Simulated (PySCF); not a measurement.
| atom | x (Å) | y (Å) | z (Å) |
| --- | --- | --- | --- |
| C | -2.4723 | 0.1551 | -0.6505 |
| C | -1.6204 | -0.6816 | 0.3115 |
| C | -0.1898 | -0.2376 | 0.3064 |
| C | 0.2913 | 0.6499 | 1.2189 |
| C | 1.6212 | 1.0911 | 1.2044 |
| C | 2.5022 | 0.6105 | 0.2223 |
| C | 2.0904 | -0.2718 | -0.7193 |
| C | 0.6906 | -0.7808 | -0.7745 |
| H | -2.1135 | 0.0511 | -1.6719 |
| H | -3.5103 | -0.1682 | -0.6159 |
| H | -2.4250 | 1.2069 | -0.3773 |
| H | -1.6848 | -1.7331 | 0.0184 |
| H | -2.0308 | -0.5839 | 1.3191 |
| H | -0.3720 | 1.0263 | 1.9867 |
| H | 1.9657 | 1.7939 | 1.9457 |
| H | 3.5273 | 0.9545 | 0.2262 |
| H | 2.7716 | -0.6428 | -1.4713 |
| H | 0.6949 | -1.8825 | -0.7267 |
| H | 0.2537 | -0.5478 | -1.7597 |

Geometry: GFN2-xTB.

Method: PySCF 2.14.0, density-fitted response routines, UKS B3LYP, pcH-1 on C H, non-relativistic, mean-field spin-orbit, GIAO.

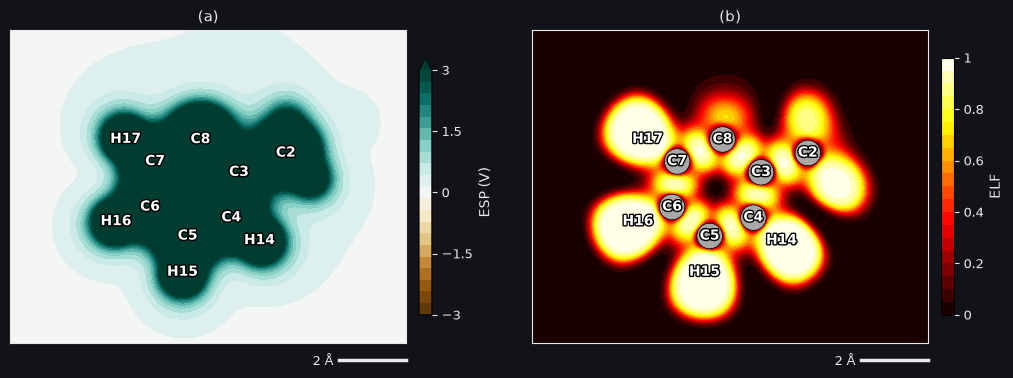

C₈H₁₁ (SMILES CCC1=CC=C[CH]C1) (doublet). (a) molecular electrostatic potential; (b) ELF on the plane of atoms C8, C7 and H17. Grey discs cover the atomic cores in the ELF map.

**What do the fields say about this system?**

The plane passes through C and H nuclei.
C–C (1.35 Å): the ELF peaks at about 0.95 between the atoms: localised, covalent bonding.
C–H (1.08 Å): the ELF climbs to about 1 towards the hydrogen, as it does in any bond to H; a covalent bond by its length.
C–C (1.40 Å): the ELF peaks at about 0.95 between the atoms; localised, covalent bonding.
C–C (1.49 Å): the ELF peaks at about 0.95 between the atoms (a shared electron pair).
The potential has no marked negative region in this plane.

The PySCF run behind this (19 atoms in its input) needed 89 s on one thread of Arm Neoverse V2, with a peak memory of 1 GiB. The host was shared with other jobs.
